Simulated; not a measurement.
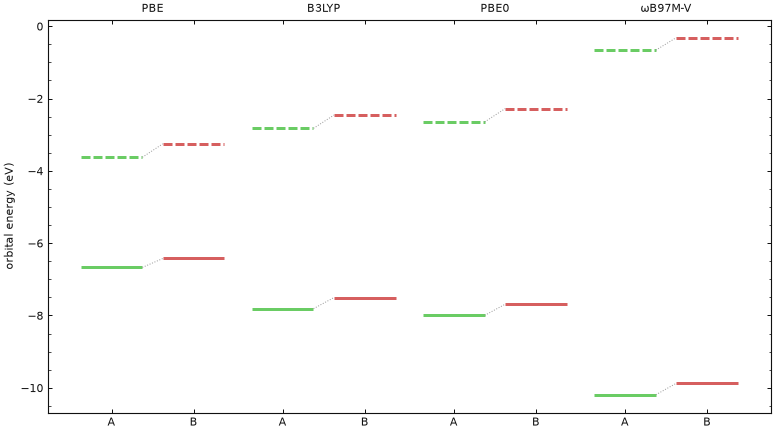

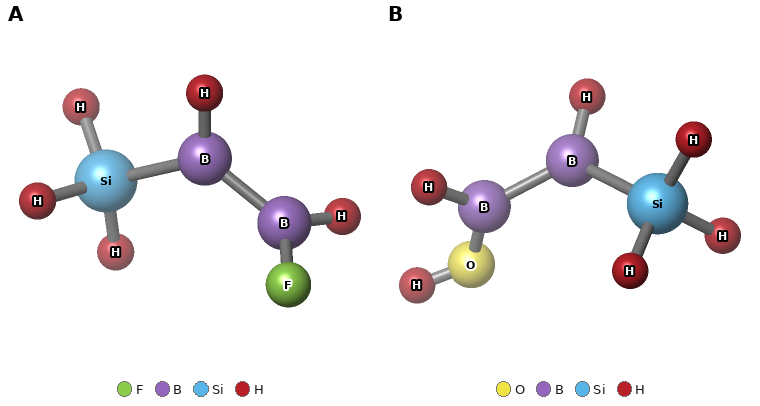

One change: A, B₂SiH₅F (SMILES FBB[SiH3]), becomes B, B₂SiH₆O (SMILES OBB[SiH3]). F on B is replaced by OH. HOMO (solid) and LUMO (dashed) computed in def2-TZVPP at PBE0-D4/def2-TZVP geometries, both minima by their frequencies, gas phase.

What does the change do to HOMO and LUMO?

PBE: the HOMO rises by 0.25 eV, the LUMO rises by 0.37 eV, and the separation goes from 3.05 to 3.17 eV. B3LYP: the HOMO rises by 0.31 eV, the LUMO rises by 0.37 eV, and the separation goes from 4.99 to 5.05 eV. PBE0: the HOMO rises by 0.31 eV, the LUMO rises by 0.37 eV, and the separation goes from 5.35 to 5.41 eV. ωB97M-V: the HOMO rises by 0.32 eV, the LUMO rises by 0.35 eV, and the separation goes from 9.53 to 9.56 eV.

Do the functionals agree on the effect?

They agree on the direction for both levels; the HOMO shift lies between 0.25 and 0.32 eV and the LUMO shift between 0.35 and 0.37 eV, while the separations themselves differ by up to 6.5 eV between functionals.

Known limits of this run: one conformer of each flexible molecule.
